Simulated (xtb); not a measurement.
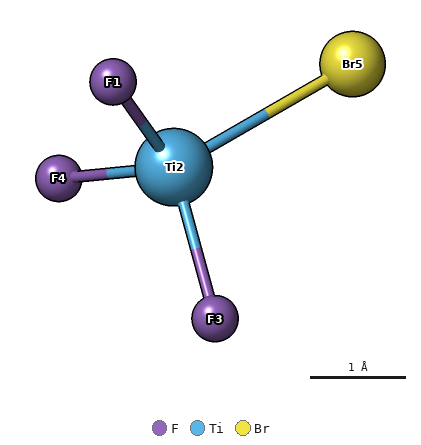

**Figure 1.** The input geometry (ball-and-stick view, seen at a tilt; atoms are numbered from 1 in the order of the input). Sticks mark near contacts. Bond lengths as drawn: Br–Ti 2.33 Å and F–Ti 1.74 Å.

Geometry relaxation, with input and output: TiBrF3 (part 1 of 2)

System: TiBrF3, SMILES [F][Ti]([F])([F])[Br].
Method: GFN2-xTB (xtb 6.7.1 later snapshot).

The geometry comes from this level: PBE0-D4/def2-TZVP.

### Input file (struc.xyz)
```
5
BrF3Ti
F     -0.92660    -0.51970     1.41640
Ti     0.02010    -0.12790     0.01530
F      1.68440    -0.51400     0.32130
F     -0.54490    -1.05770    -1.33710
Br    -0.18300     2.14560    -0.45710
```

### File .CHRG
```
0
```

### File .UHF
```
0
```

Launch command:
```bash
xtb struc.xyz --opt vtight --gfn2 > run.log
```

### Output
```
* xtb version 6.7.1
   ID    Z sym.   atoms
    1    9 F      1, 3, 4
    2   22 Ti     2
    3   35 Br     5

           -------------------------------------------------
          |                Calculation Setup                |
           -------------------------------------------------

          program call               : xtb struc.xyz --opt vtight --gfn2
          coordinate file            : struc.xyz
          omp threads                :                     1

           -------------------------------------------------
          |                 G F N 2 - x T B                 |
           -------------------------------------------------

      * Hamiltonian:
        H0-scaling (s, p, d)           1.850000    2.230000    2.230000
        zeta-weighting                 0.500000
      * Dispersion:
        s8                             2.700000
        a1                             0.520000
        a2                             5.000000
        s9                             5.000000
      * Repulsion:
        kExp                           1.500000    1.000000
        rExp                           1.000000
      * Coulomb:
        alpha                          2.000000
        third order                    shell-resolved
        anisotropic                    true
        a3                             3.000000
        a5                             4.000000
        cn-shift                       1.200000
        cn-exp                         4.000000
        max-rad                        5.000000

          ...................................................
          :                      SETUP                      :
          :.................................................:
          :  # basis functions                  32          :
          :  # atomic orbitals                  30          :
          :  # shells                           12          :
          :  # electrons                        32          :
          :  max. iterations                   250          :
          :  Hamiltonian                  GFN2-xTB          :
          :  restarted?                      false          :
          :  GBSA solvation                  false          :
          :  PC potential                    false          :
          :  electronic temp.          300.0000000     K    :
          :  accuracy                    1.0000000          :
          :  -> integral cutoff          0.2500000E+02      :
          :  -> integral neglect         0.1000000E-07      :
          :  -> SCF convergence          0.1000000E-05 Eh   :
          :  -> wf. convergence          0.1000000E-03 e    :
          :  Broyden damping             0.4000000          :
          :  net charge                          0          :
          :  unpaired electrons                  0          :
          ...................................................

 iter      E             dE          RMSdq      gap      omega  full diag
   1    -20.2742143 -0.202742E+02  0.905E+00    3.35       0.0  T
   2    -20.2867140 -0.124997E-01  0.509E+00    3.59       1.0  T
   3    -20.2888655 -0.215147E-02  0.225E+00    3.02       1.0  T
   4    -20.2898109 -0.945398E-03  0.991E-01    3.05       1.0  T
   5    -20.2902273 -0.416407E-03  0.693E-01    3.20       1.0  T
   6    -20.2905516 -0.324283E-03  0.566E-01    3.12       1.0  T
   7    -20.2905713 -0.197546E-04  0.236E-01    3.20       1.0  T
   8    -20.2905831 -0.117693E-04  0.183E-02    3.18       2.4  T
   9    -20.2905831 -0.571090E-07  0.165E-02    3.17       2.7  T
  10    -20.2905832 -0.566640E-07  0.191E-03    3.17      23.5  T
  11    -20.2905832 -0.903064E-09  0.294E-04    3.17     152.1  T
  12    -20.2905832 -0.683897E-10  0.405E-05    3.17    1103.0  T

   *** convergence criteria satisfied after 12 iterations ***

         #    Occupation            Energy/Eh            Energy/eV
      -------------------------------------------------------------
         1        2.0000           -0.9190503             -25.0086
       ...           ...                  ...                  ...
        10        2.0000           -0.5472530             -14.8915
        11        2.0000           -0.5465014             -14.8711
        12        2.0000           -0.5464953             -14.8709
        13        2.0000           -0.5422360             -14.7550
        14        2.0000           -0.4913881             -13.3714
        15        2.0000           -0.4711333             -12.8202
        16        2.0000           -0.4711326             -12.8202 (HOMO)
        17                         -0.3545514              -9.6478 (LUMO)
        18                         -0.3545478              -9.6477
        19                         -0.3309805              -9.0064
        20                         -0.3010093              -8.1909
        21                         -0.3009959              -8.1905
       ...                                ...                  ...
        30                          1.2270395              33.3894
      -------------------------------------------------------------
                  HL-Gap            0.1165811 Eh            3.1723 eV
             Fermi-level           -0.4128420 Eh          -11.2340 eV

 SCC (total)                   0 d,  0 h,  0 min,  0.004 sec
 SCC setup                      ...        0 min,  0.000 sec (  1.632%)
 Dispersion                     ...        0 min,  0.000 sec (  0.535%)
 classical contributions        ...        0 min,  0.000 sec (  0.116%)
 integral evaluation            ...        0 min,  0.001 sec ( 15.162%)
 iterations                     ...        0 min,  0.002 sec ( 59.052%)
 molecular gradient             ...        0 min,  0.001 sec ( 22.081%)
 printout                       ...        0 min,  0.000 sec (  1.155%)

         :::::::::::::::::::::::::::::::::::::::::::::::::::::
         ::                     SUMMARY                     ::
         :::::::::::::::::::::::::::::::::::::::::::::::::::::
         :: total energy             -20.249126436401 Eh    ::
         :: gradient norm              0.034940379553 Eh/a0 ::
         :: HOMO-LUMO gap              3.172333996615 eV    ::
         ::.................................................::
         :: SCC energy               -20.290582367215 Eh    ::
         :: -> isotropic ES            0.085962901181 Eh    ::
         :: -> anisotropic ES         -0.009323975512 Eh    ::
         :: -> anisotropic XC         -0.013846128411 Eh    ::
         :: -> dispersion             -0.002696391303 Eh    ::
         :: repulsion energy           0.041455930814 Eh    ::
         :: add. restraining           0.000000000000 Eh    ::
         :: total charge              -0.000000000000 e     ::
         :::::::::::::::::::::::::::::::::::::::::::::::::::::

      -----------------------------------------------------------
     |                   =====================                   |
     |                        A N C O P T                        |
     |                   =====================                   |
     |               Approximate Normal Coordinate               |
     |                Rational Function Optimizer                |
      -----------------------------------------------------------

          ...................................................
          :                      SETUP                      :
          :.................................................:
          :   optimization level         verytight          :
          :   max. optcycles                   200          :
          :   ANC micro-cycles                  20          :
          :   degrees of freedom                 9          :
          :.................................................:
          :   RF solver                   davidson          :
          :   write xtbopt.log                true          :
          :   linear?                        false          :
          :   energy convergence         0.1000000E-06 Eh   :
          :   grad. convergence          0.2000000E-03 Eh/α :
          :   maximum RF displ.          1.0000000          :
          :   Hlow (freq-cutoff)         0.1000000E-01      :
          :   Hmax (freq-cutoff)         5.0000000          :
          :   S6 in model hess.         20.0000000          :
          ...................................................

generating ANC from exact Hessian ...
Using Lindh-Hessian (1995)
 Shifting diagonal of input Hessian by    4.9666425203058221E-003
 Lowest  eigenvalues of input Hessian
    0.000000    0.000000    0.000000    0.000000    0.000000    0.000000
    0.010000    0.010000    0.039798    0.074361    0.074372    0.113327
    0.710117    1.205301    1.205380
 Highest eigenvalues
    0.074361    0.074372    0.113327    0.710117    1.205301    1.205380

........................................................................
.............................. CYCLE    1 ..............................
........................................................................

 iter      E             dE          RMSdq      gap      omega  full diag
   1    -20.2905832 -0.202906E+02  0.633E-06    3.17       0.0  T
   2    -20.2905832 -0.106581E-13  0.466E-06    3.17    9597.9  T
   3    -20.2905832  0.142109E-13  0.298E-06    3.17   15020.5  T
     SCC iter.                  ...        0 min,  0.001 sec
     gradient                   ...        0 min,  0.001 sec
 * total energy  :   -20.2491264 Eh     change       -0.9947598E-13 Eh
   gradient norm :     0.0349403 Eh/α   predicted     0.0000000E+00 (-100.00%)
   displ. norm   :     0.2829813 α      lambda       -0.4989950E-02
   maximum displ.:     0.2790310 α      in ANC's #3, #7, #6, ...

........................................................................
.............................. CYCLE    2 ..............................
........................................................................

 iter      E             dE          RMSdq      gap      omega  full diag
   1    -20.3019159 -0.203019E+02  0.126E+00    3.26       0.0  T
   2    -20.3020590 -0.143041E-03  0.942E-01    3.41       1.0  T
   3    -20.3020868 -0.278373E-04  0.191E-01    3.43       1.0  T
   4    -20.3021017 -0.149103E-04  0.140E-01    3.45       1.0  T
   5    -20.3021106 -0.892133E-05  0.585E-02    3.44       1.0  T
   6    -20.3021133 -0.270395E-05  0.340E-02    3.45       1.3  T
   7    -20.3021135 -0.181715E-06  0.475E-03    3.45       9.4  T
   8    -20.3021135 -0.777209E-08  0.521E-04    3.45      85.8  T
   9    -20.3021135 -0.472333E-10  0.976E-05    3.45     458.2  T
     SCC iter.                  ...        0 min,  0.001 sec
     gradient                   ...        0 min,  0.001 sec
 * total energy  :   -20.2513897 Eh     change       -0.2263247E-02 Eh
   gradient norm :     0.0403535 Eh/α   predicted    -0.2694774E-02 (  19.07%)
   displ. norm   :     0.1953627 α      lambda       -0.4831293E-02
   maximum displ.:     0.1344319 α      in ANC's #6, #3, #7, ...

........................................................................
.............................. CYCLE    3 ..............................
........................................................................

 iter      E             dE          RMSdq      gap      omega  full diag
   1    -20.3008069 -0.203008E+02  0.105E+00    3.23       0.0  T
   2    -20.3008942 -0.872887E-04  0.571E-01    3.17       1.0  T
   3    -20.3009032 -0.900998E-05  0.334E-01    3.19       1.0  T
   4    -20.3009064 -0.312720E-05  0.861E-02    3.19       1.0  T
   5    -20.3009073 -0.959804E-06  0.335E-02    3.20       1.3  T
   6    -20.3009077 -0.339354E-06  0.156E-02    3.20       2.9  T
   7    -20.3009078 -0.175378E-06  0.225E-03    3.20      19.8  T
   8    -20.3009078 -0.209018E-08  0.107E-03    3.20      41.7  T
   9    -20.3009078 -0.104553E-09  0.455E-05    3.20     983.6  T
  10    -20.3009078 -0.266454E-12  0.166E-05    3.20    2691.7  T
     SCC iter.                  ...        0 min,  0.001 sec
     gradient                   ...        0 min,  0.001 sec
 * total energy  :   -20.2530313 Eh     change       -0.1641645E-02 Eh
   gradient norm :     0.0139022 Eh/α   predicted    -0.2507844E-02 (  52.76%)
   displ. norm   :     0.0753833 α      lambda       -0.7904769E-03
   maximum displ.:     0.0569709 α      in ANC's #6, #3, #7, ...

........................................................................
.............................. CYCLE    4 ..............................
........................................................................

 iter      E             dE          RMSdq      gap      omega  full diag
   1    -20.3055001 -0.203055E+02  0.333E-01    3.32       0.0  T
   2    -20.3055027 -0.261474E-05  0.185E-01    3.31       1.0  T
   3    -20.3055032 -0.531098E-06  0.499E-02    3.31       1.0  T
   4    -20.3055034 -0.146184E-06  0.260E-02    3.31       1.7  T
   5    -20.3055034 -0.312817E-07  0.510E-03    3.31       8.8  T
   6    -20.3055034 -0.896761E-08  0.277E-03    3.31      16.2  T
   7    -20.3055034 -0.567815E-08  0.594E-04    3.31      75.3  T
   8    -20.3055034 -0.201055E-09  0.237E-04    3.31     188.7  T
     SCC iter.                  ...        0 min,  0.001 sec
     gradient                   ...        0 min,  0.001 sec
 * total energy  :   -20.2535453 Eh     change       -0.5139744E-03 Eh
   gradient norm :     0.0048087 Eh/α   predicted    -0.3974850E-03 ( -22.66%)
   displ. norm   :     0.0273967 α      lambda       -0.1196387E-03
   maximum displ.:     0.0222933 α      in ANC's #6, #7, #3, ...

........................................................................
.............................. CYCLE    5 ..............................
........................................................................

 iter      E             dE          RMSdq      gap      omega  full diag
   1    -20.3078918 -0.203079E+02  0.902E-02    3.36       0.0  T
   2    -20.3078921 -0.307198E-06  0.536E-02    3.36       1.0  T
   3    -20.3078922 -0.581167E-07  0.155E-02    3.36       2.9  T
   4    -20.3078922 -0.195299E-07  0.868E-03    3.35       5.2  T
   5    -20.3078922 -0.758058E-08  0.158E-03    3.35      28.2  T
   6    -20.3078922 -0.158336E-08  0.106E-03    3.35      42.2  T
   7    -20.3078922 -0.454385E-09  0.286E-04    3.35     156.3  T
   8    -20.3078922 -0.436273E-11  0.905E-05    3.35     494.0  T
     SCC iter.                  ...        0 min,  0.001 sec
     gradient                   ...        0 min,  0.001 sec
 * total energy  :   -20.2536052 Eh     change       -0.5985744E-04 Eh
   gradient norm :     0.0003783 Eh/α   predicted    -0.5986442E-04 (   0.01%)
   displ. norm   :     0.0016396 α      lambda       -0.3581083E-06
   maximum displ.:     0.0010033 α      in ANC's #7, #6, #2, ...

........................................................................
.............................. CYCLE    6 ..............................
........................................................................
```

The xtb run behind this (5 atoms in its input) took 0.04 s of wall time on one thread of Arm Neoverse V2. The host was shared with other jobs.
